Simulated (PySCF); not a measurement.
# C₃H₃BrGeO: core binding energies at several levels of theory, part 2 of 3

PySCF 2.14.0. Atoms count from 0. The steps go on from the part before.

### 6 Core-electron binding energies: PBE, X2C

Job settings and geometry (Å):

```
{"job": {"kind": "xps", "xc": "PBE"}, "charge": 0, "multiplicity": 1}
O     -3.369618    -0.561341    -0.024329
C     -2.510262     0.203146    -0.378855
C     -1.097008     0.008885    -0.116751
C      0.099119    -0.121120     0.084763
Ge     1.963739    -0.313277     0.382085
Br     3.004219     1.476449    -0.624218
H     -2.744199     1.135570    -0.947504
H      2.460129    -1.593915    -0.291913
H      2.252305    -0.251066     1.883218
```

Method: delta-SCF UKS PBE, pcX-2 on the ionised atom, pcseg-1 elsewhere, spin-free X2C.

Log:

```text
ground state, core basis on atom 0 (O), 156 functions
  cycle   1  E = -4882.97831737  |g| = 9.08e-01
  cycle   2  E = -4880.24809430  |g| = 2.92e+00
  cycle   3  E = -4882.88678521  |g| = 8.98e-01
  cycle   4  E = -4883.12127321  |g| = 3.19e-01
  cycle   5  E = -4883.11158829  |g| = 3.66e-01
  cycle   6  E = -4883.14476404  |g| = 8.27e-02
  cycle   7  E = -4883.14674076  |g| = 2.08e-02
  cycle   8  E = -4883.14686821  |g| = 4.77e-03
  cycle   9  E = -4883.14688614  |g| = 1.38e-03
  cycle  10  E = -4883.14688445  |g| = 4.18e-04
  E(ground) = -4883.15543669 Eh
hole in O 1s of atom 0
  cycle   1  E = -4862.56077366  |g| = 2.24e+00
  cycle   2  E = -4858.08785884  |g| = 3.26e+00
  cycle   3  E = -4859.71539457  |g| = 1.86e+00
  cycle   4  E = -4861.60649232  |g| = 1.40e+00
  cycle   5  E = -4863.21013829  |g| = 5.44e-01
  cycle   6  E = -4863.33915068  |g| = 3.13e-01
  cycle   7  E = -4863.38426085  |g| = 1.82e-01
  cycle   8  E = -4863.40384133  |g| = 4.67e-02
  cycle   9  E = -4863.40237584  |g| = 5.37e-02
  cycle  10  E = -4863.40546726  |g| = 2.42e-02
  cycle  11  E = -4863.40596612  |g| = 1.22e-02
  cycle  12  E = -4863.40608970  |g| = 5.90e-03
  cycle  13  E = -4863.40612755  |g| = 2.57e-03
  cycle  14  E = -4863.40613193  |g| = 1.16e-03
  cycle  15  E = -4863.40613420  |g| = 4.19e-04
  E(ion) = -4863.41470373 Eh   <S^2> = 0.7873   hole on atom = 1.000   binding energy = 537.173 eV
ground state, core basis on atom 1 (C), 156 functions
  cycle   1  E = -4883.12302278  |g| = 1.02e-01
  cycle   2  E = -4883.11449157  |g| = 2.19e-01
  cycle   3  E = -4883.12358425  |g| = 4.59e-02
  cycle   4  E = -4883.12399156  |g| = 1.09e-02
  cycle   5  E = -4883.12402218  |g| = 2.83e-03
  cycle   6  E = -4883.12401847  |g| = 1.50e-03
  cycle   7  E = -4883.12402547  |g| = 2.47e-04
  E(ground) = -4883.13236878 Eh
hole in C 1s of atom 1
  cycle   1  E = -4871.79851773  |g| = 1.52e+00
  cycle   2  E = -4864.24906328  |g| = 3.35e+00
  cycle   3  E = -4868.16295343  |g| = 1.90e+00
  cycle   4  E = -4870.90963294  |g| = 1.46e+00
  cycle   5  E = -4871.10649986  |g| = 9.04e-01
  cycle   6  E = -4872.17162325  |g| = 5.09e-01
  cycle   7  E = -4872.26110163  |g| = 3.69e-01
  cycle   8  E = -4872.30196324  |g| = 2.83e-01
  cycle   9  E = -4872.32844095  |g| = 1.74e-01
  cycle  10  E = -4872.35179787  |g| = 6.87e-02
  cycle  11  E = -4872.35411165  |g| = 2.49e-02
  cycle  12  E = -4872.35243444  |g| = 4.73e-02
  cycle  13  E = -4872.35441467  |g| = 2.11e-02
  cycle  14  E = -4872.34542801  |g| = 9.72e-02
  cycle  15  E = -4872.34118424  |g| = 1.17e-01
  cycle  16  E = -4872.35129366  |g| = 5.87e-02
  cycle  17  E = -4872.35455318  |g| = 1.65e-02
  cycle  18  E = -4872.35477236  |g| = 7.71e-03
  cycle  19  E = -4872.35483862  |g| = 1.24e-03
  cycle  20  E = -4872.35483965  |g| = 3.55e-04
  E(ion) = -4872.36316778 Eh   <S^2> = 0.9049   hole on atom = 1.000   binding energy = 293.045 eV
ground state, core basis on atom 2 (C), 156 functions
  cycle   1  E = -4883.12361117  |g| = 7.67e-02
  cycle   2  E = -4883.12293587  |g| = 5.91e-02
  cycle   3  E = -4883.12191292  |g| = 8.66e-02
  cycle   4  E = -4883.12358921  |g| = 2.52e-02
  cycle   5  E = -4883.12376999  |g| = 3.49e-03
  cycle   6  E = -4883.12377256  |g| = 1.17e-03
  cycle   7  E = -4883.12377312  |g| = 1.36e-04
  E(ground) = -4883.13210785 Eh
hole in C 1s of atom 2
  cycle   1  E = -4871.87824866  |g| = 1.53e+00
  cycle   2  E = -4865.18364559  |g| = 3.23e+00
  cycle   3  E = -4871.57834551  |g| = 1.15e+00
  cycle   4  E = -4871.16145144  |g| = 1.51e+00
  cycle   5  E = -4871.00397426  |g| = 1.05e+00
  cycle   6  E = -4872.40576254  |g| = 2.54e-01
  cycle   7  E = -4872.44459738  |g| = 1.41e-01
  cycle   8  E = -4872.45245899  |g| = 8.10e-02
  cycle   9  E = -4872.45669593  |g| = 5.26e-02
  cycle  10  E = -4872.45779327  |g| = 2.21e-02
  cycle  11  E = -4872.45801769  |g| = 4.84e-03
  cycle  12  E = -4872.45803265  |g| = 1.20e-03
  cycle  13  E = -4872.45803408  |g| = 2.73e-04
  E(ion) = -4872.46640344 Eh   <S^2> = 0.7804   hole on atom = 1.000   binding energy = 290.229 eV
ground state, core basis on atom 3 (C), 156 functions
  cycle   1  E = -4883.12324782  |g| = 8.14e-02
  cycle   2  E = -4883.11837582  |g| = 1.41e-01
  cycle   3  E = -4883.12217597  |g| = 7.41e-02
  cycle   4  E = -4883.12360323  |g| = 1.36e-02
  cycle   5  E = -4883.12364124  |g| = 1.10e-03
  cycle   6  E = -4883.12364326  |g| = 4.41e-04
  E(ground) = -4883.13225102 Eh
hole in C 1s of atom 3
  cycle   1  E = -4871.87514080  |g| = 1.53e+00
  cycle   2  E = -4866.36686961  |g| = 3.16e+00
  cycle   3  E = -4871.66933093  |g| = 1.21e+00
  cycle   4  E = -4872.00621111  |g| = 1.04e+00
  cycle   5  E = -4871.84026812  |g| = 7.80e-01
  cycle   6  E = -4872.39460775  |g| = 3.43e-01
  cycle   7  E = -4872.45304283  |g| = 1.38e-01
  cycle   8  E = -4872.46006693  |g| = 6.60e-02
  cycle   9  E = -4872.46212357  |g| = 1.30e-02
  cycle  10  E = -4872.46222045  |g| = 5.12e-03
  cycle  11  E = -4872.46223769  |g| = 1.63e-03
  cycle  12  E = -4872.46224338  |g| = 7.49e-04
  cycle  13  E = -4872.46224372  |g| = 3.15e-04
  E(ion) = -4872.47080810 Eh   <S^2> = 0.7863   hole on atom = 1.000   binding energy = 290.113 eV
```

Wall time 18 s (1 thread of Arm Neoverse V2, shared host); peak memory 0.53 GiB.

The holes in one table. −ε is the ground-state orbital energy:

| hole | stands for | environment | ΔSCF (eV) | −ε (eV) | ⟨S²⟩ |
| --- | --- | --- | --- | --- | --- |
| O1s on O0 | O0 | aldehyde oxygen | 537.17 | 511.2 | 0.787 |
| C1s on C1 | C1 | aldehyde carbonyl carbon | 293.04 (doubtful) | 272.3 | 0.905 |
| C1s on C2 | C2 | alkyne carbon | 290.23 | 270.1 | 0.780 |
| C1s on C3 | C3 | alkyne carbon | 290.11 | 270.2 | 0.786 |

Doubtful: the ion did not converge, its hole moved, or its ⟨S²⟩ is well above 0.75.

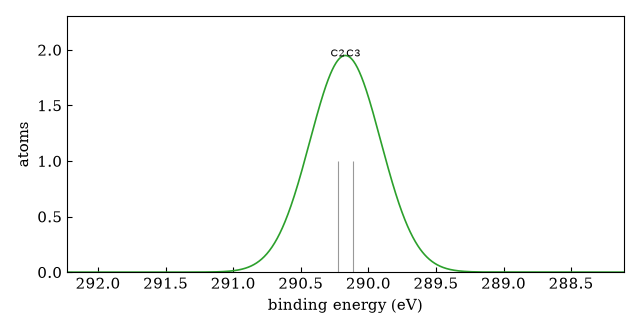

The C1s photoelectron lines, weighted by the number of atoms. Only 2 of the 3 C atoms are covered by sound results. Lines are broadened to a width of 0.60 eV (Gaussian).

### 7 X-ray photoelectron lines: HF, X2C

The job, as its differences from that of step 6:

```diff
@@ -1,2 +1,2 @@
-{"job": {"kind": "xps", "xc": "PBE"}, "charge": 0, "multiplicity": 1}
+{"job": {"kind": "xps", "xc": "HF"}, "charge": 0, "multiplicity": 1}
 O     -3.369618    -0.561341    -0.024329
```

With the program's defaults for keys left out, this is: delta-SCF UKS HF, pcX-2 on the ionised atom, pcseg-1 elsewhere, spin-free X2C.

Log:

```text
ground state, core basis on atom 0 (O), 156 functions
  cycle   1  E = -4879.29930743  |g| = 8.06e-01
  cycle   2  E = -4879.39842106  |g| = 6.58e-01
  cycle   3  E = -4879.47604070  |g| = 8.27e-02
  cycle   4  E = -4879.47873008  |g| = 3.38e-02
  cycle   5  E = -4879.47921187  |g| = 1.28e-02
  cycle   6  E = -4879.47928715  |g| = 7.25e-03
  cycle   7  E = -4879.47932019  |g| = 2.89e-03
  cycle   8  E = -4879.47932644  |g| = 8.21e-04
  cycle   9  E = -4879.47932727  |g| = 3.76e-04
  E(ground) = -4879.47932727 Eh
hole in O 1s of atom 0
  cycle   1  E = -4858.87605750  |g| = 2.19e+00
  cycle   2  E = -4859.37423540  |g| = 1.24e+00
  cycle   3  E = -4859.71370688  |g| = 1.17e-01
  cycle   4  E = -4859.71989613  |g| = 3.84e-02
  cycle   5  E = -4859.72093336  |g| = 2.17e-02
  cycle   6  E = -4859.72146107  |g| = 9.65e-03
  cycle   7  E = -4859.72161494  |g| = 4.50e-03
  cycle   8  E = -4859.72167372  |g| = 3.04e-03
  cycle   9  E = -4859.72171993  |g| = 2.64e-03
  cycle  10  E = -4859.72175884  |g| = 2.49e-03
  cycle  11  E = -4859.72180330  |g| = 2.45e-03
  cycle  12  E = -4859.72192605  |g| = 2.35e-03
  cycle  13  E = -4859.72209700  |g| = 2.18e-03
  cycle  14  E = -4859.72218512  |g| = 1.92e-03
  cycle  15  E = -4859.72232671  |g| = 1.60e-03
  cycle  16  E = -4859.72226797  |g| = 3.07e-03
  cycle  17  E = -4859.72231498  |g| = 2.08e-03
  cycle  18  E = -4859.72235245  |g| = 1.49e-03
  cycle  19  E = -4859.72236488  |g| = 9.70e-04
  cycle  20  E = -4859.72236637  |g| = 6.81e-04
  cycle  21  E = -4859.72236796  |g| = 1.52e-04
  E(ion) = -4859.72236796 Eh   <S^2> = 0.9047   hole on atom = 1.000   binding energy = 537.614 eV
ground state, core basis on atom 1 (C), 156 functions
  cycle   1  E = -4879.45550240  |g| = 4.75e-02
  cycle   2  E = -4879.45569738  |g| = 3.31e-02
  cycle   3  E = -4879.45589061  |g| = 4.60e-03
  cycle   4  E = -4879.45589569  |g| = 1.26e-03
  cycle   5  E = -4879.45589609  |g| = 3.66e-04
  E(ground) = -4879.45589609 Eh
hole in C 1s of atom 1
  cycle   1  E = -4868.07452591  |g| = 1.48e+00
  cycle   2  E = -4868.31704821  |g| = 9.21e-01
  cycle   3  E = -4868.58736165  |g| = 2.29e-01
  cycle   4  E = -4868.60840335  |g| = 7.40e-02
  cycle   5  E = -4868.61152390  |g| = 2.88e-02
  cycle   6  E = -4868.61345734  |g| = 2.77e-02
  cycle   7  E = -4868.61486964  |g| = 2.87e-02
  cycle   8  E = -4868.61072004  |g| = 2.18e-02
  cycle   9  E = -4868.60855091  |g| = 1.26e-02
  cycle  10  E = -4868.60860317  |g| = 8.36e-03
  cycle  11  E = -4868.60885539  |g| = 5.53e-03
  cycle  12  E = -4868.60901047  |g| = 3.94e-03
  cycle  13  E = -4868.60912273  |g| = 2.37e-03
  cycle  14  E = -4868.60916167  |g| = 1.61e-03
  cycle  15  E = -4868.60917748  |g| = 1.32e-03
  cycle  16  E = -4868.60918726  |g| = 1.16e-03
  cycle  17  E = -4868.60919890  |g| = 9.57e-04
  cycle  18  E = -4868.60921159  |g| = 6.92e-04
  cycle  19  E = -4868.60921851  |g| = 4.01e-04
  E(ion) = -4868.60921851 Eh   <S^2> = 0.8678   hole on atom = 1.000   binding energy = 295.153 eV
ground state, core basis on atom 2 (C), 156 functions
  cycle   1  E = -4879.45588121  |g| = 3.24e-02
  cycle   2  E = -4879.45602462  |g| = 5.63e-03
  cycle   3  E = -4879.45603345  |g| = 2.87e-03
  cycle   4  E = -4879.45603534  |g| = 7.31e-04
  cycle   5  E = -4879.45603551  |g| = 3.47e-04
  E(ground) = -4879.45603551 Eh
hole in C 1s of atom 2
  cycle   1  E = -4868.17681341  |g| = 1.50e+00
  cycle   2  E = -4868.38604114  |g| = 1.02e+00
  cycle   3  E = -4868.72828916  |g| = 2.38e-01
  cycle   4  E = -4868.75158750  |g| = 7.03e-02
  cycle   5  E = -4868.75466580  |g| = 2.87e-02
  cycle   6  E = -4868.75636964  |g| = 2.59e-02
  cycle   7  E = -4868.75846543  |g| = 2.37e-02
  cycle   8  E = -4868.76281820  |g| = 2.07e-02
  cycle   9  E = -4868.76757433  |g| = 1.41e-02
  cycle  10  E = -4868.76689717  |g| = 1.52e-02
  cycle  11  E = -4868.76737444  |g| = 1.32e-02
  cycle  12  E = -4868.76801502  |g| = 1.18e-02
  cycle  13  E = -4868.76868258  |g| = 1.15e-02
  cycle  14  E = -4868.77065049  |g| = 1.21e-02
  cycle  15  E = -4868.76933205  |g| = 1.01e-02
  cycle  16  E = -4868.77062615  |g| = 6.01e-03
  cycle  17  E = -4868.77111114  |g| = 1.17e-03
  cycle  18  E = -4868.77110844  |g| = 9.29e-04
  cycle  19  E = -4868.77111068  |g| = 8.17e-04
  cycle  20  E = -4868.77111534  |g| = 2.89e-04
  E(ion) = -4868.77111534 Eh   <S^2> = 1.4795   hole on atom = 1.000   binding energy = 290.751 eV
ground state, core basis on atom 3 (C), 156 functions
  cycle   1  E = -4879.45716683  |g| = 3.12e-02
  cycle   2  E = -4879.45726834  |g| = 1.48e-02
  cycle   3  E = -4879.45731239  |g| = 6.75e-03
  cycle   4  E = -4879.45732319  |g| = 4.73e-04
  E(ground) = -4879.45732319 Eh
hole in C 1s of atom 3
  cycle   1  E = -4868.18117357  |g| = 1.50e+00
  cycle   2  E = -4868.35925788  |g| = 1.05e+00
  cycle   3  E = -4868.73881118  |g| = 2.32e-01
  cycle   4  E = -4868.76217496  |g| = 6.05e-02
  cycle   5  E = -4868.76487351  |g| = 3.06e-02
  cycle   6  E = -4868.76635213  |g| = 2.71e-02
  cycle   7  E = -4868.76892106  |g| = 2.56e-02
  cycle   8  E = -4868.77334870  |g| = 2.36e-02
  cycle   9  E = -4868.78045684  |g| = 1.64e-02
  cycle  10  E = -4868.77906317  |g| = 2.01e-02
  cycle  11  E = -4868.77980769  |g| = 1.87e-02
  cycle  12  E = -4868.78071243  |g| = 1.66e-02
  cycle  13  E = -4868.78179434  |g| = 2.32e-02
  cycle  14  E = -4868.78389163  |g| = 1.87e-02
  cycle  15  E = -4868.78415412  |g| = 1.17e-02
  cycle  16  E = -4868.78516848  |g| = 3.58e-03
  cycle  17  E = -4868.78518848  |g| = 4.11e-03
  cycle  18  E = -4868.78527392  |g| = 6.44e-04
  cycle  19  E = -4868.78527536  |g| = 3.93e-04
  E(ion) = -4868.78527536 Eh   <S^2> = 1.5583   hole on atom = 1.000   binding energy = 290.401 eV
```

Wall time 54 s (1 thread of Arm Neoverse V2, shared host); peak memory 0.76 GiB.

Binding energies by hole, beside the orbital energy of the ground state; the difference holds orbital relaxation and, for a density functional, its self-interaction error:

| hole | stands for | environment | ΔSCF (eV) | −ε (eV) | ⟨S²⟩ |
| --- | --- | --- | --- | --- | --- |
| O1s on O0 | O0 | aldehyde oxygen | 537.61 (doubtful) | 560.6 | 0.905 |
| C1s on C1 | C1 | aldehyde carbonyl carbon | 295.15 (doubtful) | 309.7 | 0.868 |
| C1s on C2 | C2 | alkyne carbon | 290.75 (doubtful) | 306.9 | 1.480 |
| C1s on C3 | C3 | alkyne carbon | 290.40 (doubtful) | 306.8 | 1.558 |

Doubtful: the ion did not converge, its hole moved, or its ⟨S²⟩ is well above 0.75.

### 8 X-ray photoelectron lines: SCAN, X2C

The job, as its differences from that of step 7:

```diff
@@ -1,2 +1,2 @@
-{"job": {"kind": "xps", "xc": "HF"}, "charge": 0, "multiplicity": 1}
+{"job": {"kind": "xps", "basis": "pcX-1"}, "charge": 0, "multiplicity": 1}
 O     -3.369618    -0.561341    -0.024329
```

Method: delta-SCF UKS SCAN, pcX-1 on the ionised atom, pcseg-1 elsewhere, spin-free X2C.

Log:

```text
ground state, core basis on atom 0 (O), 135 functions
  cycle   1  E = -4883.71679115  |g| = 8.55e-01
  cycle   2  E = -4882.41138953  |g| = 2.45e+00
  cycle   3  E = -4883.79640079  |g| = 4.68e-01
  cycle   4  E = -4883.83953374  |g| = 3.12e-01
  cycle   5  E = -4883.85611779  |g| = 1.91e-01
  cycle   6  E = -4883.86532010  |g| = 3.33e-02
  cycle   7  E = -4883.86568210  |g| = 6.51e-03
  cycle   8  E = -4883.86568580  |g| = 2.45e-03
  cycle   9  E = -4883.86569320  |g| = 7.15e-04
  cycle  10  E = -4883.86568976  |g| = 3.39e-04
  E(ground) = -4884.14845701 Eh
hole in O 1s of atom 0
  cycle   1  E = -4863.24906952  |g| = 2.21e+00
  cycle   2  E = -4861.30509178  |g| = 2.47e+00
  cycle   3  E = -4863.17296815  |g| = 1.09e+00
  cycle   4  E = -4863.78514256  |g| = 7.49e-01
  cycle   5  E = -4862.90541870  |g| = 8.99e-01
  cycle   6  E = -4864.02878021  |g| = 2.53e-01
  cycle   7  E = -4864.07257472  |g| = 1.20e-01
  cycle   8  E = -4864.08196681  |g| = 6.51e-02
  cycle   9  E = -4864.08479119  |g| = 2.91e-02
  cycle  10  E = -4864.08536850  |g| = 6.51e-03
  cycle  11  E = -4864.08539720  |g| = 2.19e-03
  cycle  12  E = -4864.08540490  |g| = 1.54e-03
  cycle  13  E = -4864.08540750  |g| = 1.06e-03
  cycle  14  E = -4864.08541174  |g| = 5.19e-04
  cycle  15  E = -4864.08541438  |g| = 3.87e-04
  E(ion) = -4864.36997807 Eh   <S^2> = 0.7799   hole on atom = 1.000   binding energy = 538.200 eV
ground state, core basis on atom 1 (C), 135 functions
  cycle   1  E = -4883.86456242  |g| = 3.00e-02
  cycle   2  E = -4883.86430737  |g| = 4.44e-02
  cycle   3  E = -4883.86466211  |g| = 1.83e-02
  cycle   4  E = -4883.86472594  |g| = 4.85e-03
  cycle   5  E = -4883.86472693  |g| = 2.22e-03
  cycle   6  E = -4883.86473107  |g| = 8.46e-04
  cycle   7  E = -4883.86472838  |g| = 1.00e-04
  E(ground) = -4884.14947649 Eh
hole in C 1s of atom 1
  cycle   1  E = -4872.49543862  |g| = 1.49e+00
  cycle   2  E = -4866.11523040  |g| = 3.18e+00
  cycle   3  E = -4869.20125883  |g| = 1.82e+00
  cycle   4  E = -4871.70607134  |g| = 1.38e+00
  cycle   5  E = -4871.84758945  |g| = 8.70e-01
  cycle   6  E = -4872.89965833  |g| = 4.55e-01
  cycle   7  E = -4872.96332713  |g| = 3.45e-01
  cycle   8  E = -4873.00328706  |g| = 2.67e-01
  cycle   9  E = -4873.02564879  |g| = 1.77e-01
  cycle  10  E = -4873.05031580  |g| = 5.07e-02
  cycle  11  E = -4873.04076350  |g| = 1.15e-01
  cycle  12  E = -4873.05229763  |g| = 1.14e-02
  cycle  13  E = -4873.03711731  |g| = 1.31e-01
  cycle  14  E = -4873.04561731  |g| = 8.74e-02
  cycle  15  E = -4873.05110058  |g| = 4.01e-02
  cycle  16  E = -4873.05252119  |g| = 8.90e-03
  cycle  17  E = -4873.05259395  |g| = 2.53e-03
  cycle  18  E = -4873.05258613  |g| = 3.62e-03
  cycle  19  E = -4873.05258508  |g| = 3.69e-03
  cycle  20  E = -4873.05259406  |g| = 1.79e-03
  cycle  21  E = -4873.05259999  |g| = 3.02e-04
  E(ion) = -4873.33604332 Eh   <S^2> = 0.9163   hole on atom = 1.000   binding energy = 294.249 eV
ground state, core basis on atom 2 (C), 135 functions
  cycle   1  E = -4883.86575593  |g| = 4.70e-02
  cycle   2  E = -4883.86430355  |g| = 9.04e-02
  cycle   3  E = -4883.86600605  |g| = 2.86e-02
  cycle   4  E = -4883.86622281  |g| = 5.76e-03
  cycle   5  E = -4883.86623084  |g| = 4.42e-03
  cycle   6  E = -4883.86623628  |g| = 1.04e-03
  cycle   7  E = -4883.86623575  |g| = 8.56e-05
  E(ground) = -4884.15213036 Eh
hole in C 1s of atom 2
  cycle   1  E = -4872.58393077  |g| = 1.51e+00
  cycle   2  E = -4866.63542626  |g| = 2.94e+00
  cycle   3  E = -4872.38844075  |g| = 1.06e+00
  cycle   4  E = -4872.73331475  |g| = 9.19e-01
  cycle   5  E = -4873.11378912  |g| = 3.17e-01
  cycle   6  E = -4873.15329208  |g| = 1.70e-01
  cycle   7  E = -4873.16535332  |g| = 7.31e-02
  cycle   8  E = -4873.16765118  |g| = 2.05e-02
  cycle   9  E = -4873.16806364  |g| = 9.40e-03
  cycle  10  E = -4873.16823011  |g| = 6.28e-03
  cycle  11  E = -4873.16836881  |g| = 2.74e-03
  cycle  12  E = -4873.16839290  |g| = 1.17e-03
  cycle  13  E = -4873.16839782  |g| = 6.10e-04
  cycle  14  E = -4873.16839974  |g| = 3.80e-04
  E(ion) = -4873.45230456 Eh   <S^2> = 0.8463   hole on atom = 1.000   binding energy = 291.157 eV
ground state, core basis on atom 3 (C), 135 functions
  cycle   1  E = -4883.86500456  |g| = 6.33e-02
  cycle   2  E = -4883.85676979  |g| = 1.86e-01
  cycle   3  E = -4883.86589654  |g| = 1.30e-02
  cycle   4  E = -4883.86593647  |g| = 6.84e-03
  cycle   5  E = -4883.86594653  |g| = 4.08e-03
  cycle   6  E = -4883.86594858  |g| = 6.29e-04
  cycle   7  E = -4883.86595187  |g| = 1.54e-04
  E(ground) = -4884.15146918 Eh
hole in C 1s of atom 3
  cycle   1  E = -4872.58105272  |g| = 1.51e+00
  cycle   2  E = -4867.76367380  |g| = 2.90e+00
  cycle   3  E = -4872.45255712  |g| = 1.14e+00
  cycle   4  E = -4872.86271922  |g| = 8.48e-01
  cycle   5  E = -4873.12705637  |g| = 2.79e-01
  cycle   6  E = -4873.16556851  |g| = 9.10e-02
  cycle   7  E = -4873.17108736  |g| = 2.16e-02
  cycle   8  E = -4873.17168663  |g| = 1.11e-02
  cycle   9  E = -4873.17195947  |g| = 7.35e-03
  cycle  10  E = -4873.17219314  |g| = 4.41e-03
  cycle  11  E = -4873.17224505  |g| = 3.53e-03
  cycle  12  E = -4873.17225522  |g| = 2.51e-03
  cycle  13  E = -4873.17226382  |g| = 1.12e-03
  cycle  14  E = -4873.17226936  |g| = 6.02e-04
  cycle  15  E = -4873.17226960  |g| = 2.44e-04
  E(ion) = -4873.45554672 Eh   <S^2> = 0.8778   hole on atom = 1.000   binding energy = 291.051 eV
```

Run time: 22 s. Hardware: 1 thread of Arm Neoverse V2, shared host; peak memory 0.45 GiB.

The holes in one table. −ε is the ground-state orbital energy:

| hole | stands for | environment | ΔSCF (eV) | −ε (eV) | ⟨S²⟩ |
| --- | --- | --- | --- | --- | --- |
| O1s on O0 | O0 | aldehyde oxygen | 538.20 | 517.0 | 0.780 |
| C1s on C1 | C1 | aldehyde carbonyl carbon | 294.25 (doubtful) | 277.0 | 0.916 |
| C1s on C2 | C2 | alkyne carbon | 291.16 | 274.6 | 0.846 |
| C1s on C3 | C3 | alkyne carbon | 291.05 (doubtful) | 274.7 | 0.878 |

Doubtful: the ion did not converge, its hole moved, or its ⟨S²⟩ is well above 0.75.

(Part 2 of 3 ends here.)
